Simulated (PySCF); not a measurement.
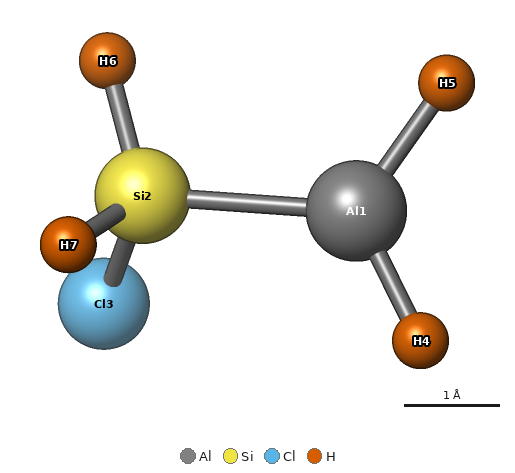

**Figure 1.** The structure as given in the input (ball-and-stick view, seen at a tilt; atoms are numbered from 1 in the order of the input). Sticks mark near contacts. Bond lengths as drawn: Al–H 1.56 to 1.65 Å, Al–Si 2.30 Å, Cl–Si 2.09 Å and H–Si 1.49 Å.

**Run report: AlSiH$_{4}$Cl, geometry relaxation (part 1 of 3)**

The run: geometry relaxation of AlSiH$_{4}$Cl, SMILES [AlH2][SiH2]Cl. Method and program: HF/CRENBL, RHF, core potentials crenbl (PySCF 2.14.0).

The geometry: force field. Figures and captions count atoms from 1; the log counts them from 0 in places.

### Input (input.py)
```python
from pyscf import gto
from pyscf.geomopt.geometric_solver import kernel as optimise

mol = gto.M(
    atom='''
Al    -0.964100     0.364500    -0.813100
Si     0.812900    -0.217900     0.528800
Cl     0.178100    -1.699200     1.861000
H     -1.658000    -0.669700    -1.747700
H     -1.530000     1.912300    -0.835000
H      1.295700     0.973400     1.275100
H      1.926700    -0.731400    -0.314800
''',
    basis='crenbl',
    verbose=3,
    ecp={'Al': 'crenbl', 'Si': 'crenbl', 'Cl': 'crenbl'},
    max_memory=1860,
)

mf = mol.RHF()
mf = mf.density_fit(auxbasis='cc-pvdz-jkfit')
converged, mol_eq = optimise(mf, maxsteps=100)
print('converged:', converged)
print(mol_eq.tostring())

mf.reset(mol_eq)
mol = mol_eq
mf.kernel()
e_final = mf.e_tot
print('Final energy', e_final)
```

Hardware: 1 thread of Arm Neoverse V2, 24 GiB of memory available, shared host.

Launched with:
```bash
OMP_NUM_THREADS=1 python input.py
```

### The program's output
```
#|     Arguments passed to driver run_optimizer():      |#
customengine              <pyscf.geomopt.geometric_solver.PySCFEngine object>
maxiter                   100
----------------------------------------------------------
Custom engine selected.
Bonds will be generated from interatomic distances less than 1.20 times sum of covalent radii
21 internal coordinates being used (instead of 21 Cartesians)
Internal coordinate system (atoms numbered from 1):
Distance 1-2
Distance 1-4
Distance 1-5
Distance 2-3
Distance 2-6
Distance 2-7
Angle 2-1-5
Angle 4-1-5
Angle 1-2-3
Angle 1-2-6
Angle 1-2-7
Angle 3-2-6
Angle 3-2-7
Angle 6-2-7
Out-of-Plane 1-2-4-5
Dihedral 4-1-2-3
Dihedral 4-1-2-6
Dihedral 4-1-2-7
Dihedral 5-1-2-3
Dihedral 5-1-2-6
Dihedral 5-1-2-7
Translation-X 1-7
Translation-Y 1-7
Translation-Z 1-7
Rotation-A 1-7
Rotation-B 1-7
Rotation-C 1-7
<class 'geometric.internal.Distance'> : 6
<class 'geometric.internal.Angle'> : 8
<class 'geometric.internal.OutOfPlane'> : 1
<class 'geometric.internal.Dihedral'> : 6
<class 'geometric.internal.TranslationX'> : 1
<class 'geometric.internal.TranslationY'> : 1
<class 'geometric.internal.TranslationZ'> : 1
<class 'geometric.internal.RotationA'> : 1
<class 'geometric.internal.RotationB'> : 1
<class 'geometric.internal.RotationC'> : 1
> ===== Optimization Info: ====
> Job type: Energy minimization
> Maximum number of optimization cycles: 100
> Initial / maximum trust radius (Angstrom): 0.100 / 0.300
> Convergence Criteria:
> Will converge when all 5 criteria are reached:
>  |Delta-E| < 1.00e-06
>  RMS-Grad  < 3.00e-04
>  Max-Grad  < 4.50e-04
>  RMS-Disp  < 1.20e-03
>  Max-Disp  < 1.80e-03
> === End Optimization Info ===

Geometry optimization cycle 1
Cartesian coordinates (Angstrom)
 Atom        New coordinates             dX        dY        dZ
  Al  -0.964100   0.364500  -0.813100    0.000000  0.000000  0.000000
  Si   0.812900  -0.217900   0.528800    0.000000  0.000000  0.000000
  Cl   0.178100  -1.699200   1.861000    0.000000  0.000000 -0.000000
   H  -1.658000  -0.669700  -1.747700    0.000000  0.000000  0.000000
   H  -1.530000   1.912300  -0.835000    0.000000  0.000000  0.000000
   H   1.295700   0.973400   1.275100   -0.000000  0.000000  0.000000
   H   1.926700  -0.731400  -0.314800    0.000000  0.000000  0.000000

WARN: Mole.unit (angstrom) is changed to Bohr

converged SCF energy = -22.6771415795781
--------------- DFRHF_Scanner gradients ---------------
         x                y                z
0 Al     0.0354713030    -0.0281840445     0.0195153867
1 Si    -0.0379389316    -0.0252057019     0.0108317382
2 Cl     0.0081078124     0.0270079493    -0.0257519184
3 H     0.0037595860     0.0069993066     0.0055472940
4 H    -0.0054379444     0.0118231253    -0.0006186077
5 H    -0.0028086262     0.0059441754    -0.0033805444
6 H    -0.0011531993     0.0016151898    -0.0061433484
----------------------------------------------
cycle 1: E = -22.6771415796  dE = -22.6771  norm(grad) = 0.0802727
Step    0 : Gradient = 3.034e-02/4.933e-02 (rms/max) Energy = -22.6771415796
Hessian Eigenvalues: 2.30000e-02 2.67991e-02 5.00000e-02 ... 1.74766e-01 2.25236e-01 2.59600e-01

Geometry optimization cycle 2
Cartesian coordinates (Angstrom)
 Atom        New coordinates             dX        dY        dZ
  Al  -1.058815   0.420739  -0.882571   -0.094715  0.056239 -0.069471
  Si   0.850171  -0.196501   0.534789    0.037271  0.021399  0.005989
  Cl   0.248632  -1.740821   1.933057    0.070532 -0.041621  0.072057
   H  -1.761334  -0.648995  -1.829676   -0.103334  0.020705 -0.081976
   H  -1.593569   1.917520  -0.903614   -0.063569  0.005220 -0.068614
   H   1.386011   0.921897   1.342233    0.090311 -0.051503  0.067133
   H   1.990204  -0.741839  -0.239918    0.063504 -0.010439  0.074882
converged SCF energy = -22.6899357723942
--------------- DFRHF_Scanner gradients ---------------
         x                y                z
0 Al     0.0075371564    -0.0003136961     0.0045322521
1 Si    -0.0093960663    -0.0102277873     0.0079143702
2 Cl     0.0037185071     0.0085947848    -0.0076784517
3 H    -0.0016559875     0.0004518669    -0.0013818876
4 H    -0.0011705791    -0.0006250434    -0.0010542130
5 H     0.0006363715     0.0007895479    -0.0014568809
6 H     0.0003305978     0.0013303272    -0.0008751891
----------------------------------------------
cycle 2: E = -22.6899357724  dE = -0.0127942  norm(grad) = 0.0222072
Step    1 : Displace = 1.085e-01/1.335e-01 (rms/max) Trust = 1.000e-01 (=) Grad = 8.394e-03/1.599e-02 (rms/max) E (change) = -22.6899357724 (-1.279e-02) Quality = 1.107
Hessian Eigenvalues: 2.29936e-02 2.67961e-02 5.00000e-02 ... 1.74831e-01 2.28417e-01 2.37327e-01

Geometry optimization cycle 3
Cartesian coordinates (Angstrom)
 Atom        New coordinates             dX        dY        dZ
  Al  -1.079832   0.441587  -0.892591   -0.021017  0.020847 -0.010020
  Si   0.863459  -0.183133   0.521628    0.013288  0.013368 -0.013161
  Cl   0.235087  -1.752261   1.930318   -0.013545 -0.011440 -0.002738
   H  -1.743233  -0.672280  -1.809586    0.018101 -0.023285  0.020090
   H  -1.615157   1.937022  -0.913529   -0.021587  0.019502 -0.009915
   H   1.400948   0.913182   1.357144    0.014937 -0.008715  0.014911
   H   2.000029  -0.752116  -0.239084    0.009824 -0.010276  0.000834
converged SCF energy = -22.6909003160364
--------------- DFRHF_Scanner gradients ---------------
         x                y                z
0 Al     0.0019743970     0.0014814729     0.0010010057
1 Si    -0.0035578913    -0.0053017191     0.0035888371
2 Cl     0.0019630787     0.0028942871    -0.0022881702
3 H    -0.0002657156    -0.0000424236    -0.0004401135
4 H    -0.0006877433    -0.0002021408    -0.0007141033
5 H     0.0002732230     0.0004850251    -0.0007897621
6 H     0.0003006515     0.0006854984    -0.0003576937
----------------------------------------------
cycle 3: E = -22.690900316  dE = -0.000964544  norm(grad) = 0.00900664
Step    2 : Displace = 2.610e-02/3.586e-02 (rms/max) Trust = 1.414e-01 (+) Grad = 3.404e-03/7.324e-03 (rms/max) E (change) = -22.6909003160 (-9.645e-04) Quality = 1.311
Hessian Eigenvalues: 2.29493e-02 2.68364e-02 5.00000e-02 ... 1.75307e-01 2.05617e-01 2.46420e-01

Geometry optimization cycle 4
Cartesian coordinates (Angstrom)
 Atom        New coordinates             dX        dY        dZ
  Al  -1.086861   0.437388  -0.900959   -0.007029 -0.004199 -0.008368
  Si   0.878491  -0.166252   0.510065    0.015033  0.016881 -0.011563
  Cl   0.212508  -1.749117   1.917614   -0.022578  0.003144 -0.012704
   H  -1.752832  -0.683669  -1.803220   -0.009599 -0.011388  0.006366
   H  -1.614551   1.933966  -0.903625    0.000606 -0.003056  0.009904
   H   1.410005   0.914676   1.368701    0.009057  0.001494  0.011557
   H   2.014539  -0.754992  -0.234277    0.014511 -0.002876  0.004807
converged SCF energy = -22.6911729361516
--------------- DFRHF_Scanner gradients ---------------
         x                y                z
0 Al    -0.0003916582     0.0011295415    -0.0007117849
1 Si    -0.0002428098    -0.0012394664     0.0012461579
2 Cl     0.0007321034     0.0000449114     0.0002052070
3 H    -0.0001230630     0.0000971842    -0.0001983237
4 H    -0.0000565567    -0.0003964235    -0.0002583185
5 H     0.0001677748     0.0001897470    -0.0000803799
6 H    -0.0000857905     0.0001745058    -0.0002025578
----------------------------------------------
cycle 4: E = -22.6911729362  dE = -0.00027262  norm(grad) = 0.00247075
Step    3 : Displace = 1.810e-02/2.634e-02 (rms/max) Trust = 2.000e-01 (+) Grad = 9.339e-04/1.774e-03 (rms/max) E (change) = -22.6911729362 (-2.726e-04) Quality = 1.245
Hessian Eigenvalues: 2.28823e-02 2.64493e-02 4.66785e-02 ... 1.79858e-01 1.90424e-01 2.57625e-01

Geometry optimization cycle 5
Cartesian coordinates (Angstrom)
 Atom        New coordinates             dX        dY        dZ
  Al  -1.086442   0.435377  -0.900617    0.000419 -0.002011  0.000342
  Si   0.887032  -0.157221   0.500588    0.008541  0.009031 -0.009478
  Cl   0.188484  -1.742329   1.900062   -0.024024  0.006788 -0.017552
   H  -1.750546  -0.695550  -1.790350    0.002286 -0.011881  0.012870
   H  -1.616306   1.932568  -0.893863   -0.001755 -0.001397  0.009762
   H   1.414210   0.915579   1.370748    0.004206  0.000903  0.002047
   H   2.024867  -0.756425  -0.232268    0.010328 -0.001433  0.002009
converged SCF energy = -22.6912454788533
--------------- DFRHF_Scanner gradients ---------------
         x                y                z
0 Al    -0.0006938902     0.0003923081    -0.0008216780
1 Si     0.0005092833     0.0001961436     0.0004132205
2 Cl     0.0001960564    -0.0005919719     0.0006573433
3 H     0.0000631353    -0.0000122843    -0.0000141580
4 H     0.0000940915     0.0000747955    -0.0000116955
5 H    -0.0000620031    -0.0000341528    -0.0000321673
6 H    -0.0001066732    -0.0000248382    -0.0001908649
----------------------------------------------
cycle 5: E = -22.6912454789  dE = -7.25427e-05  norm(grad) = 0.00163508
Step    4 : Displace = 1.571e-02/3.072e-02 (rms/max) Trust = 2.828e-01 (+) Grad = 6.180e-04/1.145e-03 (rms/max) E (change) = -22.6912454789 (-7.254e-05) Quality = 1.390
Hessian Eigenvalues: 2.29800e-02 2.44812e-02 3.93702e-02 ... 1.76068e-01 1.81953e-01 2.40641e-01

Geometry optimization cycle 6
Cartesian coordinates (Angstrom)
 Atom        New coordinates             dX        dY        dZ
  Al  -1.083291   0.432930  -0.898318    0.003152 -0.002447  0.002299
  Si   0.893961  -0.151083   0.492430    0.006929  0.006138 -0.008158
  Cl   0.165271  -1.733276   1.882122   -0.023213  0.009053 -0.017940
   H  -1.748846  -0.703551  -1.779194    0.001700 -0.008001  0.011156
   H  -1.619273   1.927700  -0.883983   -0.002967 -0.004869  0.009880
   H   1.418605   0.916712   1.370396    0.004395  0.001133 -0.000352
   H   2.034872  -0.757431  -0.229152    0.010005 -0.001006  0.003116
converged SCF energy = -22.6912781833763
--------------- DFRHF_Scanner gradients ---------------
         x                y                z
0 Al    -0.0004166054     0.0000071508    -0.0004292033
1 Si     0.0003223199     0.0004966865    -0.0001046088
2 Cl    -0.0000493165    -0.0004550347     0.0004139180
3 H     0.0000881494    -0.0000398833     0.0000835415
4 H     0.0002224917     0.0000617797     0.0000963390
5 H    -0.0000871917    -0.0000282816     0.0000502242
6 H    -0.0000798474    -0.0000424173    -0.0001102107
----------------------------------------------
cycle 6: E = -22.6912781834  dE = -3.27045e-05  norm(grad) = 0.00110016
Step    5 : Displace = 1.497e-02/3.089e-02 (rms/max) Trust = 3.000e-01 (+) Grad = 4.158e-04/6.171e-04 (rms/max) E (change) = -22.6912781834 (-3.270e-05) Quality = 1.244
Hessian Eigenvalues: 2.20089e-02 2.41460e-02 4.03824e-02 ... 1.75315e-01 1.81265e-01 2.24947e-01

Geometry optimization cycle 7
Cartesian coordinates (Angstrom)
 Atom        New coordinates             dX        dY        dZ
  Al  -1.081319   0.432653  -0.896732    0.001972 -0.000276  0.001586
  Si   0.896486  -0.150156   0.489871    0.002525  0.000927 -0.002558
  Cl   0.156662  -1.728613   1.875929   -0.008609  0.004663 -0.006193
   H  -1.747140  -0.704889  -1.776296    0.001706 -0.001338  0.002899
   H  -1.623802   1.925306  -0.880350   -0.004529 -0.002393  0.003633
   H   1.421494   0.916525   1.369068    0.002889 -0.000187 -0.001328
   H   2.038919  -0.758827  -0.227190    0.004047 -0.001396  0.001962
converged SCF energy = -22.6912847017336
--------------- DFRHF_Scanner gradients ---------------
         x                y                z
0 Al    -0.0000934533    -0.0001185932    -0.0001114976
1 Si    -0.0000053403     0.0002198991    -0.0001169277
2 Cl    -0.0000216489    -0.0001385508     0.0000983790
3 H     0.0000377813    -0.0000418482     0.0000805019
4 H     0.0001413053     0.0000978977     0.0000540487
5 H    -0.0000559223    -0.0000245846     0.0000343450
6 H    -0.0000027219     0.0000057800    -0.0000388494
----------------------------------------------
cycle 7: E = -22.6912847017  dE = -6.51836e-06  norm(grad) = 0.000418596
Step    6 : Displace = 5.847e-03/1.164e-02 (rms/max) Trust = 3.000e-01 (=) Grad = 1.582e-04/2.491e-04 (rms/max) E (change) = -22.6912847017 (-6.518e-06) Quality = 1.287
Hessian Eigenvalues: 1.73745e-02 2.51906e-02 4.27957e-02 ... 1.75311e-01 1.81267e-01 2.22958e-01

Geometry optimization cycle 8
Cartesian coordinates (Angstrom)
 Atom        New coordinates             dX        dY        dZ
  Al  -1.080418   0.433051  -0.896021    0.000900  0.000397  0.000711
  Si   0.897698  -0.150376   0.489294    0.001212 -0.000220 -0.000578
  Cl   0.153484  -1.725892   1.874884   -0.003178  0.002721 -0.001044
   H  -1.745380  -0.703960  -1.777210    0.001760  0.000930 -0.000914
   H  -1.628290   1.923570  -0.878364   -0.004488 -0.001736  0.001986
   H   1.424018   0.916261   1.367894    0.002524 -0.000264 -0.001175
   H   2.040189  -0.760655  -0.226178    0.001270 -0.001828  0.001013
converged SCF energy = -22.6912867880784
--------------- DFRHF_Scanner gradients ---------------
         x                y                z
0 Al     0.0000311085    -0.0000545791     0.0000285065
1 Si    -0.0001223718    -0.0000302832    -0.0000473208
2 Cl     0.0000213751     0.0000355988    -0.0000648401
3 H    -0.0000153470    -0.0000223161     0.0000604372
4 H     0.0000745495     0.0000334154    -0.0000091844
5 H    -0.0000230320    -0.0000053105     0.0000285870
6 H     0.0000337177     0.0000434747     0.0000038146
----------------------------------------------
cycle 8: E = -22.6912867881  dE = -2.08634e-06  norm(grad) = 0.000210668
Step    7 : Displace = 3.108e-03/5.204e-03 (rms/max) Trust = 3.000e-01 (=) Grad = 7.962e-05/1.347e-04 (rms/max) E (change) = -22.6912867881 (-2.086e-06) Quality = 1.399
Hessian Eigenvalues: 8.71942e-03 2.47929e-02 4.21453e-02 ... 1.75662e-01 1.81124e-01 2.39334e-01

Geometry optimization cycle 9
Cartesian coordinates (Angstrom)
 Atom        New coordinates             dX        dY        dZ
  Al  -1.079877   0.433642  -0.895594    0.000542  0.000592  0.000426
  Si   0.898813  -0.150667   0.489056    0.001115 -0.000291 -0.000238
  Cl   0.151050  -1.722874   1.875794   -0.002433  0.003018  0.000910
   H  -1.742290  -0.702392  -1.780244    0.003091  0.001567 -0.003034
   H  -1.633981   1.921761  -0.875413   -0.005691 -0.001809  0.002951
   H   1.427243   0.916063   1.366314    0.003225 -0.000199 -0.001579
   H   2.040341  -0.763532  -0.225613    0.000152 -0.002878  0.000565
converged SCF energy = -22.6912884513127
```

Run time: the PySCF run behind this (7 atoms in its input) took 20 s of wall time on one thread of Arm Neoverse V2. The machine was shared with other jobs.
